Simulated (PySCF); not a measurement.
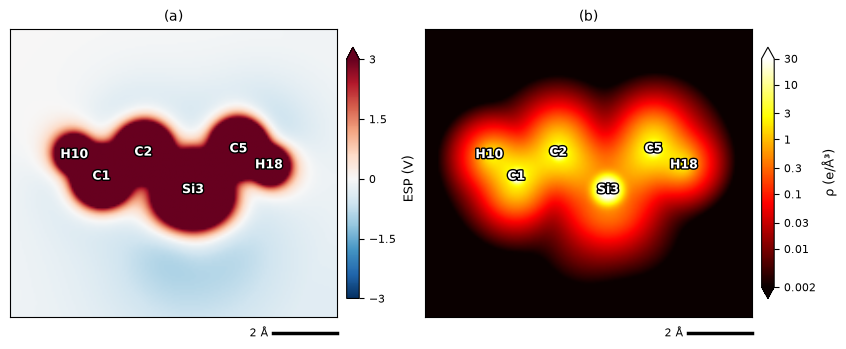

The picture shows: C$_{4}$H$_{16}$BNSi. (a) molecular electrostatic potential; (b) total electron density on the plane of atoms C1, C2 and Si3.

Geometry: GFN2-xTB.

These are results of PBE0/pcSseg-1, SCF density, gas phase, non-relativistic in PySCF, not measurements.

```xyz
23

C    -0.4743    2.2172    0.9273
C    -0.7749    1.3157   -0.2628
Si   -0.3186   -0.5439    0.0542
C    -1.5648   -1.1736    1.3687
C    -0.8819   -1.3658   -1.6000
B     1.6220   -0.7770    0.4251
N     2.4081    0.0397   -0.7797
H     0.5780    2.1664    1.2013
H    -1.0538    1.9021    1.7908
H    -0.7226    3.2579    0.7147
H    -0.2392    1.6958   -1.1391
H    -1.8344    1.4034   -0.5058
H    -1.3666   -0.7275    2.3387
H    -2.5951   -0.9494    1.1051
H    -1.4821   -2.2498    1.4889
H    -1.9484   -1.2496   -1.7668
H    -0.3768   -0.9423   -2.4659
H    -0.6694   -2.4304   -1.5902
H     2.0175   -1.8992    0.3403
H     2.0053   -0.2742    1.4371
H     3.4120   -0.0131   -0.6443
H     2.1019    1.0064   -0.7620
H     2.1532   -0.3817   -1.6656
```

Question: Read the bonding off the picture.

Answer: The section cuts through C, Si and H sites. C–C (1.52 Å): ρ is about 1.6 e/Å³ halfway. C–Si (1.94 Å): ρ is about 0.86 e/Å³ halfway. C–H (1.09 Å): ρ is about 1.9 e/Å³ halfway. Outside the dense part of the molecule the potential is most negative (−0.9 V) near H20, which lies off the plane.

Timing: the PBE0/pcSseg-1 NMR shielding run behind this (23 atoms in its input) took 86 s of wall time on one thread of Arm Neoverse N1, with a peak memory of 0.93 GiB. The host was shared with other jobs, which can slow a run.
